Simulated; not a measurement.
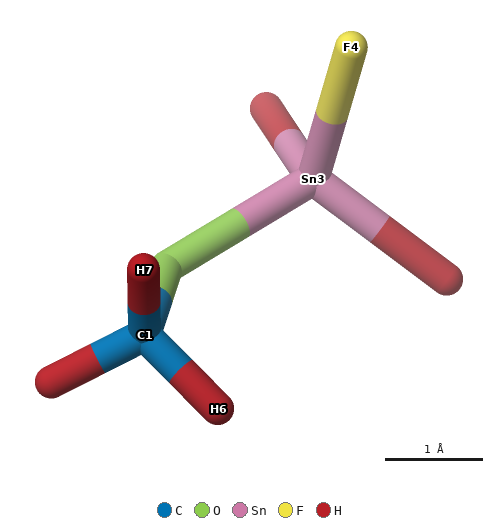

Figure 1. The starting structure (stick view, seen at a tilt; atoms are numbered from 1 in the order of the input). Sticks mark near contacts. Bond lengths as drawn: C–H 1.08 to 1.09 Å, C–O 1.43 Å, F–Sn 1.89 Å, H–Sn 1.72 to 1.73 Å and O–Sn 1.91 Å.

Run report: CH5FOSn (charge +1), geometry relaxation

CH5FOSn, charge +1, multiplicity 2, computed with HF/3-21G, UHF.

The geometry was optimised with HF/3-21G. Figures and captions count atoms from 1; the log counts them from 0 in places.

Log:
```
The last accepted step is kept in runs//last_step.txt (removed where the run ends without a failure and the disk answers)
Functional definition: HF
  name "HF"
  exchange = exact_x
  correlation = 0
883 factors; integrals over basis functions are off by at most 5.6e-4 eV
mean field evaluation 1: about -168980.0845 eV, gradient 4.6e1 eV
mean field evaluation 2: about -168980.0946 eV, gradient 4.6e1 eV
mean field evaluation 4: about -168989.0580 eV, gradient 5.8e0 eV
mean field evaluation 8: about -168990.7411 eV, gradient 1.7e0 eV
mean field evaluation 16: about -168990.8656 eV, gradient 2.2e-3 eV
mean field evaluation 32: about -168990.7759 eV, gradient 3.0e-1 eV
mean field evaluation 64: about -168982.4958 eV, gradient 3.1e1 eV
mean field evaluation 96: about -168990.4920 eV, gradient 2.0e0 eV
mean field -168990.86537547 eV, -6210.2997564260 hartree, gradient 1.4e-5 eV, S^2 0.757720; 2 other end points of the search recorded, 0 dependent functions left out
the calculation of the forces begins
reference -168990.86537547 eV, -6210.2997564260 hartree; 39, 38 occupied and 31, 32 virtual orbitals, 883 factors
relax step   1: F+E_penalty+E_count = -168990.86537547 eV  Δ(F+E_penalty+E_count) = +0.000e0 eV  max|allowed force component| = 5.945e0 eV/Å  Δτ_max = 0.0000 Å  (181 SCF iters, accepted)
these checks for a lower state are left out or cut short: starts, cluster_reference, orbital_swaps, neighbouring_geometries, increment
883 factors; integrals over basis functions are off by at most 5.6e-4 eV
mean field evaluation 128: about -168991.7242 eV, gradient 5.4e-1 eV
mean field -168991.73907682 eV, -6210.3318643583 hartree, gradient 6.4e-7 eV, S^2 0.757044; 0 other end points of the search recorded, 0 dependent functions left out
[... from here on the field's lines of each further geometry are left out, up to the last ...]
relax step   2: F+E_penalty+E_count = -168991.73907682 eV  Δ(F+E_penalty+E_count) = -8.737e-1 eV  max|allowed force component| = 1.308e0 eV/Å  Δτ_max = 0.1946 Å  (72 SCF iters, accepted)
relax step   3: F+E_penalty+E_count = -168991.83767943 eV  Δ(F+E_penalty+E_count) = -9.860e-2 eV  max|allowed force component| = 4.220e-1 eV/Å  Δτ_max = 0.0904 Å  (49 SCF iters, accepted)
relax step   4: F+E_penalty+E_count = -168991.85432447 eV  Δ(F+E_penalty+E_count) = -1.665e-2 eV  max|allowed force component| = 2.629e-1 eV/Å  Δτ_max = 0.0640 Å  (75 SCF iters, accepted)
relax step   5: F+E_penalty+E_count = -168991.87019597 eV  Δ(F+E_penalty+E_count) = -1.587e-2 eV  max|allowed force component| = 3.958e-1 eV/Å  Δτ_max = 0.1489 Å  (75 SCF iters, accepted)
relax step   6: F+E_penalty+E_count = -168991.88750740 eV  Δ(F+E_penalty+E_count) = -1.731e-2 eV  max|allowed force component| = 3.857e-1 eV/Å  Δτ_max = 0.0827 Å  (74 SCF iters, accepted)
relax step   7: F+E_penalty+E_count = -168991.91361617 eV  Δ(F+E_penalty+E_count) = -2.611e-2 eV  max|allowed force component| = 3.409e-1 eV/Å  Δτ_max = 0.1948 Å  (51 SCF iters, accepted)
relax step   8: F+E_penalty+E_count = -168991.91976953 eV  Δ(F+E_penalty+E_count) = -6.153e-3 eV  max|allowed force component| = 4.890e-1 eV/Å  Δτ_max = 0.1973 Å  (49 SCF iters, accepted)
relax step   9: F+E_penalty+E_count = -168991.92848779 eV  Δ(F+E_penalty+E_count) = -8.718e-3 eV  max|allowed force component| = 2.528e-1 eV/Å  Δτ_max = 0.0752 Å  (47 SCF iters, accepted)
relax step  10: F+E_penalty+E_count = -168991.94033761 eV  Δ(F+E_penalty+E_count) = -1.185e-2 eV  max|allowed force component| = 1.409e-1 eV/Å  Δτ_max = 0.0750 Å  (50 SCF iters, accepted)
relax step  11: F+E_penalty+E_count = -168991.94283667 eV  Δ(F+E_penalty+E_count) = -2.499e-3 eV  max|allowed force component| = 8.105e-2 eV/Å  Δτ_max = 0.0705 Å  (45 SCF iters, accepted)
relax step  12: F+E_penalty+E_count = -168991.94336031 eV  Δ(F+E_penalty+E_count) = -5.236e-4 eV  max|allowed force component| = 2.510e-2 eV/Å  Δτ_max = 0.0185 Å  (41 SCF iters, accepted)
relax step  13: F+E_penalty+E_count = -168991.94342434 eV  Δ(F+E_penalty+E_count) = -6.403e-5 eV  max|allowed force component| = 1.051e-2 eV/Å  Δτ_max = 0.0049 Å  (41 SCF iters, accepted)
the calculation of the forces begins
reference -168991.94344087 eV, -6210.3393745985 hartree; 39, 38 occupied and 31, 32 virtual orbitals, 885 factors
relax step  14: F+E_penalty+E_count = -168991.94344087 eV  Δ(F+E_penalty+E_count) = -1.652e-5 eV  max|allowed force component| = 3.798e-3 eV/Å  Δτ_max = 0.0034 Å  (42 SCF iters, accepted)
885 factors; integrals over basis functions are off by at most 5.8e-4 eV
mean field evaluation 256: about -168991.8913 eV, gradient 1.7e0 eV
mean field evaluation 288: about -168988.6659 eV, gradient 2.8e1 eV
mean field evaluation 320: about -168987.8792 eV, gradient 9.7e0 eV
```

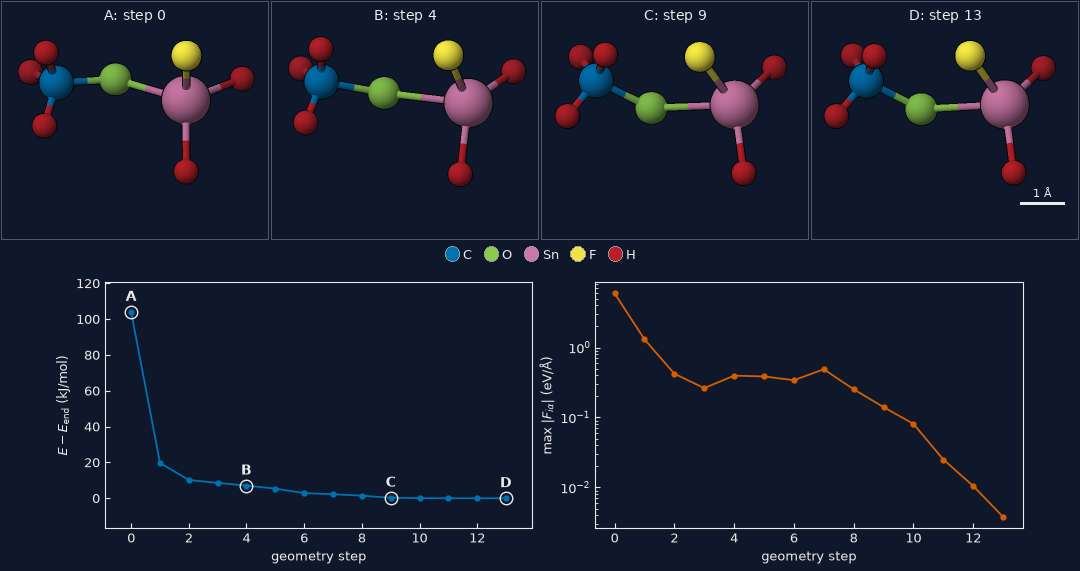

Figure 2. Frames of the relaxation (ball-and-stick view, seen at a tilt) above the curves, on which the letters mark them (the first geometry is step 0 here and step 1 in the log).

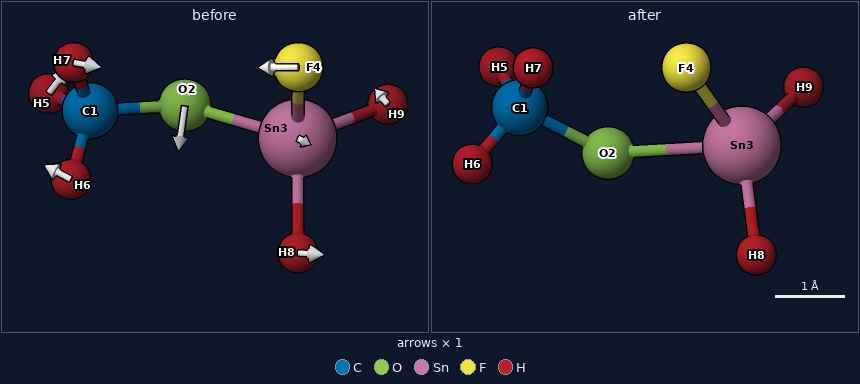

Figure 3. Before (left) and after (right) the relaxation, at one scale (ball-and-stick view, seen at a tilt). The white arrows give the displacements, at true length. After 13 geometry steps the energy has fallen by 104.0 kJ/mol. The largest force component goes from 5.9 to 0.0038 eV/Å. The atom that moves furthest after the best rigid fit is O2 (0.70 Å). By element the largest moves are O 0.70 Å, F 0.66 Å, H 0.49 Å, Sn 0.24 Å, C 0.07 Å. Distances before and after: O2–Sn3 1.912 → 2.151 Å, C1–O2 1.427 → 1.503 Å, Sn3–H8 1.728 → 1.698 Å, Sn3–H9 1.718 → 1.698 Å. Among the angles that change: O2–Sn3–F4 104.3° → 86.1°, H8–Sn3–H9 115.6° → 129.1°, O2–Sn3–H8 111.5° → 101.8°. (Atoms are counted from 1 in the order of the input.)

```
mean field -168991.94344087 eV, -6210.3393745985 hartree, gradient 3.1e-5 eV, S^2 0.757840; 3 other end points of the search recorded, 0 dependent functions left out
the calculation of the forces begins
reference -168991.94344087 eV, -6210.3393745985 hartree; 39, 38 occupied and 31, 32 virtual orbitals, 885 factors
Total energy: -168991.94344087 eV, -6210.3393745985 hartree
Atom 0 at     0.531333     1.456268     0.171876 Å, force    -0.000731    -0.003799     0.000707 eV/Å
Atom 1 at     0.187307     0.326732    -0.758444 Å, force    -0.000438     0.001212    -0.002304 eV/Å
Atom 2 at    -0.564222    -1.631574    -0.283138 Å, force    -0.000551    -0.001163     0.002141 eV/Å
Atom 3 at    -0.488003    -1.084793     1.513224 Å, force     0.000273     0.000705    -0.000939 eV/Å
Atom 4 at     1.568532     1.674573    -0.032025 Å, force     0.000878     0.001028    -0.000097 eV/Å
Atom 5 at    -0.097363     2.274337    -0.145628 Å, force     0.000359     0.001717    -0.000349 eV/Å
Atom 6 at     0.345142     1.131047     1.178049 Å, force     0.000343     0.001230     0.002174 eV/Å
Atom 7 at    -2.132801    -1.568478    -0.929888 Å, force     0.000931    -0.001272    -0.000768 eV/Å
Atom 8 at     0.738374    -2.624211    -0.730927 Å, force    -0.001063     0.000343    -0.000566 eV/Å
Dipole moment:     0.175208     0.398303    -0.454709 e Å
```

Trajectory as extended XYZ (Å, eV, eV/Å), 12 of the 14 frames kept, from step=1 to step=14:
```
9
Properties=species:S:1:pos:R:3:forces:R:3 step=1 energy=-168990.86537
C     0.5464    1.4572    0.0936    0.9739   3.0290   0.2818
O     0.6890    0.1000   -0.3231    1.9083   2.7951  -0.1821
Sn   -0.4349   -1.4437   -0.2241   -3.5813  -5.9453   0.3551
F    -0.7410   -1.6822    1.6290    0.4125   0.6196  -0.4572
H     1.3768    2.0258   -0.3004   -0.0459  -0.2687  -0.0171
H    -0.3749    1.9021   -0.2751   -0.2024  -0.6360  -0.1165
H     0.5546    1.5446    1.1753   -0.1091  -0.5904   0.0846
H    -1.9695   -1.1572   -0.9647    0.4243   0.5615   0.0015
H     0.4417   -2.7927   -0.8273    0.2199   0.4352   0.0500
9
Properties=species:S:1:pos:R:3:forces:R:3 step=2 energy=-168991.73908
C     0.5610    1.5032    0.0970   -0.0667   1.3077   0.4427
O     0.6331    0.1128   -0.3131    0.2897  -0.0119  -0.1986
Sn   -0.5200   -1.6186   -0.2287   -0.9986  -0.9451   0.5332
F    -0.7121   -1.6370    1.6506    0.2084   0.1617  -0.5928
H     1.3999    2.0372   -0.3116    0.0195  -0.1445  -0.0355
H    -0.3826    1.8986   -0.2729    0.1173  -0.1507   0.0096
H     0.5557    1.5323    1.1836    0.0154  -0.1570  -0.1429
H    -1.9548   -1.0745   -0.9829    0.1519   0.1002   0.0169
H     0.5081   -2.8001   -0.8389    0.2632  -0.1604  -0.0325
9
Properties=species:S:1:pos:R:3:forces:R:3 step=3 energy=-168991.83768
C     0.5583    1.5403    0.1117   -0.0179   0.4220   0.3166
O     0.5552    0.1306   -0.3308   -0.0126  -0.1559  -0.1891
Sn   -0.5675   -1.6928   -0.2487    0.1266  -0.1836   0.1634
F    -0.6635   -1.6021    1.6229   -0.0047   0.0163  -0.1678
H     1.4243    2.0209   -0.3057   -0.0345  -0.0629  -0.0176
H    -0.3705    1.9707   -0.2476    0.1026  -0.0668  -0.0027
H     0.5676    1.5286    1.1956    0.0083  -0.0383  -0.1200
H    -1.9610   -1.0814   -1.0063   -0.0258  -0.0597  -0.0364
H     0.5455   -2.8609   -0.8080   -0.1420   0.1290   0.0536
9
Properties=species:S:1:pos:R:3:forces:R:3 step=5 energy=-168991.87020
C     0.5702    1.5617    0.1383   -0.0774  -0.3958   0.1551
O     0.4288    0.1893   -0.4915   -0.0659   0.1949   0.1225
Sn   -0.5743   -1.7174   -0.2485   -0.0123   0.3218  -0.1315
F    -0.6606   -1.4990    1.6068   -0.0020   0.0409   0.0462
H     1.4594    2.0011   -0.2729   -0.0013  -0.0201  -0.0590
H    -0.3281    2.0880   -0.1634    0.0950  -0.0641  -0.0104
H     0.6100    1.4190    1.2096   -0.0274   0.0393  -0.1640
H    -1.9961   -1.2360   -1.0533    0.0094  -0.0809   0.0483
H     0.5791   -2.8529   -0.7419    0.0818  -0.0359  -0.0073
9
Properties=species:S:1:pos:R:3:forces:R:3 step=6 energy=-168991.88751
C     0.5735    1.5452    0.1497   -0.0876  -0.3857   0.0113
O     0.3847    0.2105   -0.5489   -0.0247   0.2379   0.1625
Sn   -0.5792   -1.7011   -0.2597   -0.0389   0.2154  -0.0569
F    -0.6511   -1.4186    1.5901    0.0029   0.0427  -0.0142
H     1.4759    1.9699   -0.2498   -0.0056  -0.0108  -0.0361
H    -0.3049    2.1122   -0.1367    0.0924  -0.0438   0.0140
H     0.6092    1.3574    1.2122   -0.0377   0.0215  -0.1187
H    -2.0346   -1.3087   -1.0556    0.0546  -0.0666   0.0515
H     0.6147   -2.8130   -0.7181    0.0447  -0.0106  -0.0134
9
Properties=species:S:1:pos:R:3:forces:R:3 step=7 energy=-168991.91362
C     0.5698    1.4960    0.1658   -0.1697  -0.1327  -0.0778
O     0.2949    0.2504   -0.6534    0.1267   0.3409   0.1638
Sn   -0.5807   -1.6655   -0.2670   -0.1429   0.0483   0.1058
F    -0.6126   -1.2293    1.5645    0.0260  -0.0353  -0.2856
H     1.5087    1.8873   -0.1906   -0.0613  -0.0715  -0.0154
H    -0.2546    2.1554   -0.0975    0.1858  -0.1287   0.0933
H     0.5722    1.2229    1.2101   -0.0677   0.0022  -0.1608
H    -2.0839   -1.4346   -1.0488    0.1377  -0.0558   0.1226
H     0.6746   -2.7287   -0.6999   -0.0346   0.0327   0.0540
9
Properties=species:S:1:pos:R:3:forces:R:3 step=8 energy=-168991.91977
C     0.5608    1.4598    0.1796   -0.1341   0.0215   0.0738
O     0.2490    0.3085   -0.7587    0.1218   0.2334   0.1126
Sn   -0.5760   -1.6194   -0.3169   -0.1583  -0.0919   0.4890
F    -0.5385   -1.0622    1.4904   -0.0267  -0.0619  -0.3673
H     1.5432    1.8175   -0.1017   -0.1859  -0.1453  -0.0051
H    -0.2014    2.1989   -0.0697    0.2308  -0.2259   0.1394
H     0.4923    1.0929    1.1975   -0.0485   0.1153  -0.3841
H    -2.1514   -1.5539   -0.9887    0.2836   0.0419   0.0375
H     0.7101   -2.6883   -0.6486   -0.0827   0.1129  -0.0958
9
Properties=species:S:1:pos:R:3:forces:R:3 step=9 energy=-168991.92849
C     0.5429    1.4320    0.1746   -0.1324  -0.0014   0.0542
O     0.2166    0.3042   -0.7788    0.1145   0.1639   0.1039
Sn   -0.5711   -1.6279   -0.2657    0.0000   0.1186  -0.0876
F    -0.5142   -0.9967    1.5102   -0.0272  -0.1878  -0.1351
H     1.5459    1.7457   -0.0794   -0.1259  -0.0629   0.0063
H    -0.1789    2.2028   -0.0808    0.1639  -0.1275   0.0716
H     0.4294    1.0554    1.1806    0.0354   0.1440  -0.2528
H    -2.1158   -1.5246   -0.9808    0.0750  -0.0676   0.1235
H     0.7335   -2.6369   -0.6968   -0.1034   0.0205   0.1160
9
Properties=species:S:1:pos:R:3:forces:R:3 step=10 energy=-168991.94034
C     0.5394    1.4553    0.1701    0.0411  -0.0137   0.1409
O     0.2234    0.3202   -0.7629   -0.0537   0.0548  -0.0508
Sn   -0.5662   -1.6243   -0.2912    0.0022  -0.0724   0.0133
F    -0.5051   -1.0707    1.5016    0.0063   0.0393   0.0720
H     1.5573    1.7319   -0.0554    0.0045  -0.0339   0.0072
H    -0.1351    2.2516   -0.1071   -0.0498  -0.0429  -0.0943
H     0.3870    1.1068    1.1750    0.0391   0.0258  -0.0116
H    -2.1296   -1.5636   -0.9440   -0.0312   0.0386  -0.0431
H     0.7171   -2.6534   -0.7032    0.0415   0.0042  -0.0334
9
Properties=species:S:1:pos:R:3:forces:R:3 step=12 energy=-168991.94336
C     0.5320    1.4571    0.1724   -0.0090  -0.0250   0.0077
O     0.1919    0.3251   -0.7573   -0.0004   0.0047  -0.0151
Sn   -0.5647   -1.6327   -0.2843    0.0085   0.0248   0.0251
F    -0.4865   -1.0817    1.5111   -0.0047  -0.0097  -0.0072
H     1.5678    1.6809   -0.0322    0.0003  -0.0012  -0.0018
H    -0.1018    2.2717   -0.1441    0.0002   0.0006  -0.0030
H     0.3474    1.1296    1.1781    0.0048   0.0113   0.0038
H    -2.1326   -1.5670   -0.9309   -0.0079   0.0004  -0.0049
H     0.7349   -2.6291   -0.7297    0.0082  -0.0060  -0.0048
9
Properties=species:S:1:pos:R:3:forces:R:3 step=13 energy=-168991.94342
C     0.5312    1.4561    0.1723   -0.0006   0.0034  -0.0039
O     0.1886    0.3262   -0.7585    0.0032   0.0085   0.0049
Sn   -0.5639   -1.6312   -0.2826   -0.0033  -0.0105  -0.0097
F    -0.4865   -1.0830    1.5132   -0.0009  -0.0008   0.0031
H     1.5681    1.6761   -0.0314    0.0018  -0.0026  -0.0005
H    -0.0982    2.2735   -0.1457   -0.0016   0.0011  -0.0007
H     0.3449    1.1314    1.1786    0.0000  -0.0044  -0.0016
H    -2.1321   -1.5686   -0.9307    0.0016   0.0016   0.0041
H     0.7362   -2.6266   -0.7320   -0.0001   0.0038   0.0042
9
Properties=species:S:1:pos:R:3:forces:R:3 step=14 energy=-168991.94344
C     0.5313    1.4563    0.1719   -0.0007  -0.0038   0.0007
O     0.1873    0.3267   -0.7584   -0.0004   0.0012  -0.0023
Sn   -0.5642   -1.6316   -0.2831   -0.0006  -0.0012   0.0021
F    -0.4880   -1.0848    1.5132    0.0003   0.0007  -0.0009
H     1.5685    1.6746   -0.0320    0.0009   0.0010  -0.0001
H    -0.0974    2.2743   -0.1456    0.0004   0.0017  -0.0003
H     0.3451    1.1310    1.1780    0.0003   0.0012   0.0022
H    -2.1328   -1.5685   -0.9299    0.0009  -0.0013  -0.0008
H     0.7384   -2.6242   -0.7309   -0.0011   0.0003  -0.0006
```

The run was set up as follows.

Input:
```yaml
crystal:
  periodic: [false, false, false]
  atoms:
    - symbol: C
      position_ang: [0.546431, 1.457155, 0.093638]
    - symbol: O
      position_ang: [0.688999, 0.100006, -0.323125]
    - symbol: Sn
      position_ang: [-0.434850, -1.443683, -0.224060]
    - symbol: F
      position_ang: [-0.740983, -1.682186, 1.628963]
    - symbol: H
      position_ang: [1.376806, 2.025827, -0.300415]
    - symbol: H
      position_ang: [-0.374871, 1.902106, -0.275143]
    - symbol: H
      position_ang: [0.554582, 1.544647, 1.175262]
    - symbol: H
      position_ang: [-1.969517, -1.157238, -0.964732]
    - symbol: H
      position_ang: [0.441702, -2.792733, -0.827289]
basis:
  gaussian: {orbitals: 3-21G.json}
magnetization: {spin_polarized: true, initial_magnetization: 1}
relax: {}
hamiltonian: {xc: hf}
total_charge: 1
```

Launched with:
```bash
dft run run.yaml --threads 1 --pin off --max-ram 3480MiB --events-out events.jsonl --progress --plain --runs-dir runs
```

Results in brief:

```json
{"quantity": "outcome", "value": "converged"}
{"quantity": "total energy", "value": "−6210.339375 hartree"}
{"quantity": "basis functions", "value": "70"}
{"quantity": "largest force", "value": "0.004 eV/Å"}
{"quantity": "⟨S²⟩", "value": "0.758"}
{"quantity": "SCF solution under orbital rotations", "value": "stable"}
{"quantity": "hardware", "value": "1 thread of Arm Neoverse N1, 112 GiB of memory available, shared host"}
{"quantity": "wall time", "value": "1.9 min"}
{"quantity": "peak memory", "value": "0.23 GiB"}
```
